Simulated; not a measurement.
```
CELL_PARAMETERS angstrom
5.51613 0.00000 0.00000
0.00000 5.51613 0.00000
0.00000 0.00000 10.40993
ATOMIC_POSITIONS crystal
Sr 0.50000 0.00000 0.25000
Sr 0.00000 0.50000 0.75000
Sb 0.00000 0.50000 0.25000
Sb 0.50000 0.00000 0.75000
Sb 0.00000 0.00000 0.50000
Sb 0.50000 0.50000 0.00000
O 0.72403 0.32072 0.13929
O 0.22403 0.82072 0.63929
O 0.32072 0.27597 0.86071
O 0.82072 0.77597 0.36071
O 0.17928 0.22403 0.36071
O 0.67928 0.72403 0.86071
O 0.27597 0.67928 0.13929
O 0.77597 0.17928 0.63929
```

Space group I-4; a cell that goes back to a database of computed crystals (as listed there, or changed since), not necessarily the ambient phase; started from the MnGa2S4-82 prototype, which need not be the ambient phase.

These are results of DFT, r2SCAN+rVV10, plane waves, PAW, not measurements.

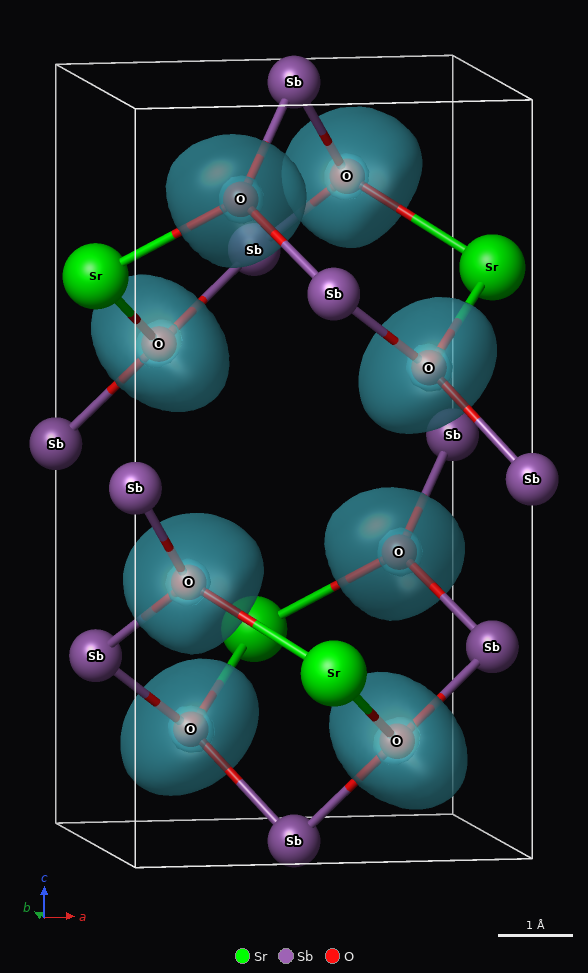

SrSb2O4. Isosurface of the ELF at 0.65 (cyan), seen slightly off an axis. Core shells and regions of very low density are left out. Sticks mark near contacts.

Core electrons are frozen (PAW), and the valence fields are smoothed inside the atomic spheres.

> Identify the bonds, lone pairs and shells in this picture.

The surface consists of eight regions wrapped around O (the valence shell of each), counted in one cell of 14 atoms. Regions shared between cells count once. Profiles from the grid: Sb–O (2.15 Å): the ELF peaks at about 0.80 in the valence shell of O, 0.6 Å from its nucleus, and is about 0.25 at the midpoint: no localised pair shows between them. Sr–O (2.45 Å): the ELF is about 0.10 at the midpoint: a closed-shell, largely ionic contact.

The r2SCAN+rVV10 single point behind this (7 atoms in its input) took 49 s (wall time) on 4 threads of Arm Neoverse V1, with a peak memory of 1.3 GiB. Command: `dft run input.yaml --threads 4 --pin off --max-ram 4608MiB --backend cpu --events-out ev --progress --plain --runs-dir out`. The host was shared, and the program was a development build.
